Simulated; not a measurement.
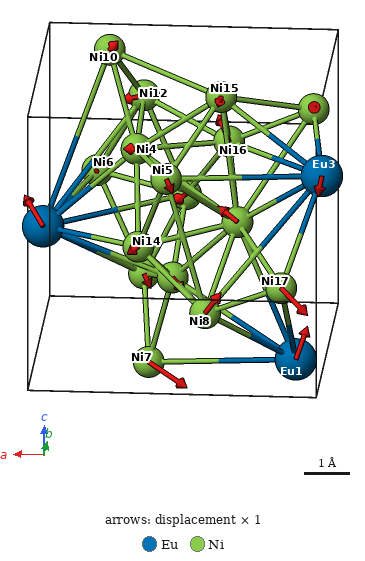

This is a relaxation of an amorphous cell of composition EuNi5 (coarse preliminary run). The starting structure is drawn; red arrows show the displacements (the part carried along by the change of the cell is left out), at their true length.

Style: ball-and-stick. Shown: the cell of the calculation, from a free direction.

The calculation used an electronic-structure code, DFT PBEsol, scalar-relativistic, plane waves, PAW.

The input:
```yaml
crystal:
  lattice:
    - [6.5105133239, 0.0, 0.0]
    - [0.0, 6.5105133239, 0.0]
    - [0.0, 0.0, 6.5105133239]
  atoms:
    - { symbol: Eu, position: [0.0992062302, 0.3763170549, 0.0072493485], spin: 7.1 }
    - { symbol: Eu, position: [0.979039301, 0.426107996, 0.4534621157], spin: 7.1 }
    - { symbol: Eu, position: [0.0546194335, 0.971793755, 0.4732276329], spin: 7.1 }
    - { symbol: Ni, position: [0.6755995429, 0.6919453642, 0.6525698994], spin: 0.51 }
    - { symbol: Ni, position: [0.5961207791, 0.9956918968, 0.4400082115], spin: 0.51 }
    - { symbol: Ni, position: [0.7661758099, 0.101957733, 0.7765518864], spin: 0.51 }
    - { symbol: Ni, position: [0.5872690868, 0.0912141216, 0.0833529298], spin: 0.51 }
    - { symbol: Ni, position: [0.4401302708, 0.723203292, 0.0473441799], spin: 0.51 }
    - { symbol: Ni, position: [0.3231432897, 0.6591751365, 0.4057462543], spin: 0.51 }
    - { symbol: Ni, position: [0.7753796725, 0.7842564425, 0.9803773155], spin: 0.51 }
    - { symbol: Ni, position: [0.0677390966, 0.7711803607, 0.7868138705], spin: 0.51 }
    - { symbol: Ni, position: [0.6296568996, 0.4334325458, 0.9392339481], spin: 0.51 }
    - { symbol: Ni, position: [0.5243449667, 0.3521932384, 0.3038910604], spin: 0.51 }
    - { symbol: Ni, position: [0.6673688666, 0.6662816006, 0.3040823109], spin: 0.51 }
    - { symbol: Ni, position: [0.4009588907, 0.9388877012, 0.7642933412], spin: 0.51 }
    - { symbol: Ni, position: [0.3457466285, 0.5741868149, 0.7295939149], spin: 0.51 }
    - { symbol: Ni, position: [0.1964779732, 0.9825978719, 0.0554048134], spin: 0.51 }
    - { symbol: Ni, position: [0.469700792, 0.243377064, 0.6475564128], spin: 0.51 }
basis:
  ecutwfc: 420
kpoints:
  mp_grid: { grid: [1, 1, 1] }
hamiltonian:
  xc: pbesol
scf:
  occupations: { method: gaussian, width: 0.05 }
  lower_state_search: "off"
output:
  forces: true
  stress: true
  eigenvalues: true
  populations: true
  hubbard: { sites: [{ species: Eu, l: f }] }
magnetization:
  spin_polarized: true
relax:
  adjacent_minimum: "off"
  f_tol: 0.05
  max_steps: 45
  cell: { stress_tol: 0.3, fix: [shape] }
```

Launched with:
```bash
dft run input.yaml --threads 8 --pin off --max-ram 14336MiB --backend cpu --events-out ev --progress --plain --runs-dir out
```

> What did the optimiser do to the structure, and how much energy did it gain?

The atom that moves furthest relative to the cell is Ni7 (1.22 Å along [−2 1 −2]). Largest moves by element: Ni 1.22 Å, Eu 1.03 Å. The volume changes by −9.0 %, with a = b = c 6.511 → 6.309 Å (−3.1 %). Some distances before and after: Eu2–Ni17 5.069 → 3.078 Å, Ni7–Ni16 4.203 → 2.471 Å, Ni13–Ni16 4.174 → 2.793 Å, Ni9–Ni17 3.212 → 4.563 Å. New bonds form, among them: Eu2–Ni17 (5.07 → 3.08 Å), Ni6–Ni17 (3.43 → 2.37 Å), Ni7–Ni16 (4.20 → 2.47 Å), Ni9–Ni18 (3.27 → 2.45 Å). After 21 accepted moves (25 points after the start) the energy has fallen by 183 meV per atom. Largest force component: 2.2 eV/Å at the start, 0.024 eV/Å at the end. The pressure goes from −4.21 to 0.07 GPa. The line search rejected the trial steps at points 7, 12, 16 of the run. The SCF was repeated once at an unchanged geometry on a basis and grid sized afresh for the cell, which shifted the energy by 0.6 meV per atom at most. The run took 2.8 min on 8 threads of Arm Neoverse V2, with other jobs on the host, peak memory 0.71 GiB.

Limits of the set-up: the k-point mesh is coarse for a cell with partly filled bands; the periodic images lie only 6.5 Å apart, so the values are limited by the cell's size; 4f states are treated without a Hubbard U.
